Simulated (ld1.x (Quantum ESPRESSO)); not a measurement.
## Pseudopotential generation for Ra

System: radium (Ra, Z = 88), core [Xe] 4f14 5d10, reference valence 6s2 6p6 6d1 7s1 7p0, valence charge 10.
Method: PAW potential, PBE, scalar-relativistic, made with ld1.x (Quantum ESPRESSO) 7.5.

**Input file**
```
 &input
   title='Ra', zed=88., rel=1, dft='PBE', iswitch=3,
   config='[Rn] 6d1 7s1 7p0',
   nld=3, rlderiv=4.20, eminld=-5.0, emaxld=5.0, deld=0.02
 /
 &inputp
   pseudotype=3, lpaw=.true., tm=.true., lloc=-2, rcloc=3.60,
   nlcc=.true., new_core_ps=.true., rcore=2.00,
   which_augfun='PSQ', rmatch_augfun_nc=.true.,
   file_pseudopw='Ra.UPF', file_wfcaegen='ae.wfc', file_wfcncgen='nc.wfc', file_beta='beta', file_chi='chi', file_wfcusgen='us.wfc'
 /
6
6S  1  0   2.00   0.00  2.50  3.20  0.0
7S  2  0   1.00   0.00  2.50  3.20  0.0
6P  2  1   6.00   0.00  2.75  3.50  0.0
7P  3  1   0.00   0.00  2.75  3.50  0.0
6D  3  2   1.00   0.00  3.00  3.85  0.0
6D  3  2   0.00   1.40  3.00  3.85  0.0
 &test
   configts(1)='6s2 6p6 6d1 7s1 7p0'
 /
```

Command:
```bash
ld1.x < Ra.in > Ra.out
```

**The program's output**
```
     Program LD1 v.7.5
     --------------------------- All-electron run ----------------------------

     Ra
     scalar relativistic calculation

     atomic number is 88.00
     dft =PBE   lsd =0 sic =0 latt =0  beta=0.20 tr2=1.0E-14
     Exchange-correlation= PBE
                           (   1   4   3   4   0   0   0)
     mesh =1287 r(mesh) =  99.25211 a.u. xmin = -7.00 dx = 0.01250
     1 Ry =  13.60569312 eV, c = 137.03599908

     n l     nl                  e(Ry)          e(Ha)          e(eV)
     1 0     1S 1( 2.00)     -7661.7698     -3830.8849   -104243.6880
     2 0     2S 1( 2.00)     -1408.0121      -704.0060    -19156.9801
     2 1     2P 1( 6.00)     -1185.7386      -592.8693    -16132.7948
     3 0     3S 1( 2.00)      -349.2382      -174.6191     -4751.6275
     3 1     3P 1( 6.00)      -286.8269      -143.4135     -3902.4793
     4 0     4S 1( 2.00)       -85.6597       -42.8299     -1165.4598
     4 1     4P 1( 6.00)       -65.2495       -32.6248      -887.7647
     3 2     3D 1(10.00)      -229.1156      -114.5578     -3117.2765
     5 0     5S 1( 2.00)       -17.7873        -8.8936      -242.0085
     5 1     5P 1( 6.00)       -11.6990        -5.8495      -159.1733
     4 2     4D 1(10.00)       -43.5012       -21.7506      -591.8644
     6 0     6S 1( 2.00)        -2.5353        -1.2677       -34.4951
     5 2     5D 1(10.00)        -5.0527        -2.5263       -68.7448
     4 3     4F 1(14.00)       -19.9961        -9.9980      -272.0605
     6 1     6P 1( 6.00)        -1.1888        -0.5944       -16.1749
     6 2     6D 1( 1.00)        -0.0828        -0.0414        -1.1259
     7 0     7S 1( 1.00)        -0.2292        -0.1146        -3.1190
     7 1     7P 1( 0.00)        -0.0717        -0.0358        -0.9755

     final scf error:  5.9E-15 reached in  24 iterations

     Etot =  -49948.484125 Ry,  -24974.242063 Ha, -679583.746967 eV

     Ekin =   57794.418043 Ry,   28897.209021 Ha,  786333.116112 eV
     Encl = -125677.397304 Ry,  -62838.698652 Ha,-1709928.100218 eV
     Eh   =   18807.078199 Ry,    9403.539100 Ha,  255883.334519 eV
     Exc  =    -872.583063 Ry,    -436.291532 Ha,  -11872.097381 eV

     normalization and overlap integrals

     s(1S/1S) =  1.000000  <r> =   0.0145  <r2> =    0.0003  r(max) =   0.0087
     s(2S/2S) =  1.000000  <r> =   0.0612  <r2> =    0.0044  r(max) =   0.0516
     s(2P/2P) =  1.000000  <r> =   0.0564  <r2> =    0.0039  r(max) =   0.0438
     s(3S/3S) =  1.000000  <r> =   0.1578  <r2> =    0.0285  r(max) =   0.1455
     s(3P/3P) =  1.000000  <r> =   0.1611  <r2> =    0.0301  r(max) =   0.1474
     s(4S/4S) =  1.000000  <r> =   0.3438  <r2> =    0.1333  r(max) =   0.3239
     s(4P/4P) =  1.000000  <r> =   0.3687  <r2> =    0.1543  r(max) =   0.3448
     s(3D/3D) =  1.000000  <r> =   0.1463  <r2> =    0.0250  r(max) =   0.1207
     s(5S/5S) =  1.000000  <r> =   0.7314  <r2> =    0.5980  r(max) =   0.6857
     s(5P/5P) =  1.000000  <r> =   0.8255  <r2> =    0.7652  r(max) =   0.7673
     s(4D/4D) =  1.000000  <r> =   0.3842  <r2> =    0.1700  r(max) =   0.3491
     s(6S/6S) =  1.000000  <r> =   1.6759  <r2> =    3.1429  r(max) =   1.5260
     s(5D/5D) =  1.000000  <r> =   0.9956  <r2> =    1.1293  r(max) =   0.8804
     s(4F/4F) =  1.000000  <r> =   0.3877  <r2> =    0.1772  r(max) =   0.3081
     s(6P/6P) =  1.000000  <r> =   2.1028  <r2> =    4.9972  r(max) =   1.8407
     s(6D/6D) =  1.000000  <r> =   4.5278  <r2> =   25.3488  r(max) =   3.0730
     s(7S/7S) =  1.000000  <r> =   4.8281  <r2> =   26.4378  r(max) =   4.0966
     s(7P/7P) =  1.000000  <r> =   7.2597  <r2> =   60.4154  r(max) =   5.9606

     ------------------------ End of All-electron run ------------------------

     --------------------- Generating PAW atomic setup --------------------

      Generating local potential from pseudized AE potential:
      Matching radius rcloc =   3.6000
      Enforcing V''(0)=0 (lloc=-2)

      Local pseudo, rcloc= 3.570 Estimated cut-off energy=     2.60 Ry

      Computing core charge for nlcc:

       r > 2.01 : true rho core
      Core charge pseudized with two Bessel functions
      Integrated core pseudo-charge :   5.70
      Wfc-us  6S rcutus= 3.231  Estimated cut-off energy=     5.58 Ry
      Wfc-us  7S rcutus= 3.231  Estimated cut-off energy=    11.34 Ry
      Wfc-us  6P rcutus= 3.482  Estimated cut-off energy=     7.13 Ry
      Wfc-us  7P rcutus= 3.482  Estimated cut-off energy=    13.25 Ry
      Wfc-us  6D rcutus= 3.848  Estimated cut-off energy=     7.61 Ry
      Wfc-us  6D rcutus= 3.848  Estimated cut-off energy=    14.64 Ry

     Required augmentation: PSQ   radius:    3.850000
      Problem with multipole  6  2:  6  2 l3=  2     -0.0000117
      Problem with multipole  6  2:  6  2 l3=  4     -0.0001045

     Q pseudized with Bessel functions
     Expected ecutrho=      54.2062 due to l1=  2   l2=  2

 %%%%%%%%%%%%%%%%%%%%%%%%%%%%%%%%%%%%%%%%%%%%%%%%%%%%%%%%%%%%%%%%%%%%%%%%%%%%%%
     Error in routine new_paw_hamiltonian (1):
     negative rho
 %%%%%%%%%%%%%%%%%%%%%%%%%%%%%%%%%%%%%%%%%%%%%%%%%%%%%%%%%%%%%%%%%%%%%%%%%%%%%%

     stopping ...
```

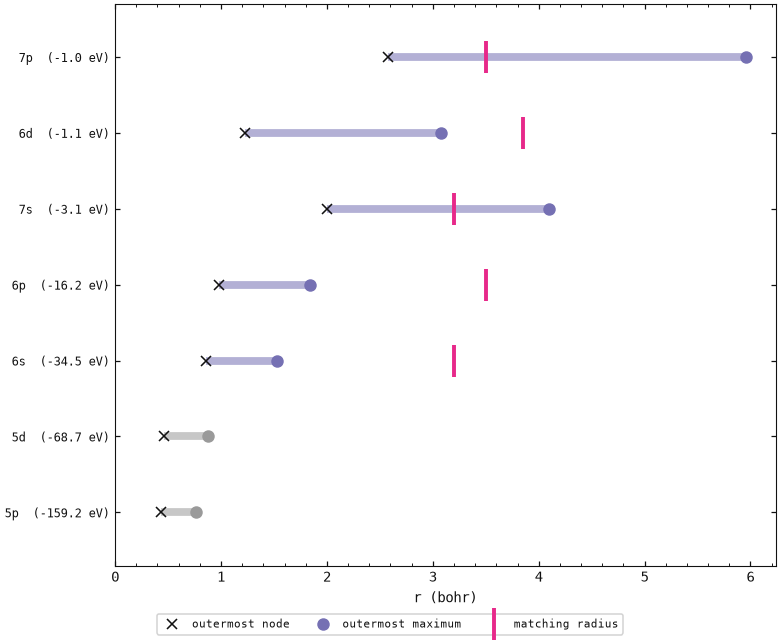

Figure 1. Outer shells of the all-electron reference atom: each bar runs from the outermost node (or the nucleus) to the outermost maximum of u(r); the tick is the radius chosen for the pseudo-wave. Shells without a tick have no pseudo-wave of their own. Levels, nodes and maxima are from ld1.x, scalar-relativistic.

- Radii against the shells: 6s: 3.20 bohr, outside the maximum; 6p: 3.50 bohr, outside the maximum; 7s: 3.20 bohr, between node and maximum; 6d: 3.85 bohr, outside the maximum; 7p: 3.50 bohr, between node and maximum.

**What the run reported**

| quantity | value |
| --- | --- |
| outcome | ended with an error |
| hardware | 1 CPU thread, shared host |

**Diagnosis**

The generator stopped with the message “new_paw_hamiltonian: negative rho”. In words: the spherical valence density built from the smooth waves and the augmentation charge turned negative at some radius.

Cost: the run behind this lasted 0.17 s of wall time on one thread (processor not recorded).
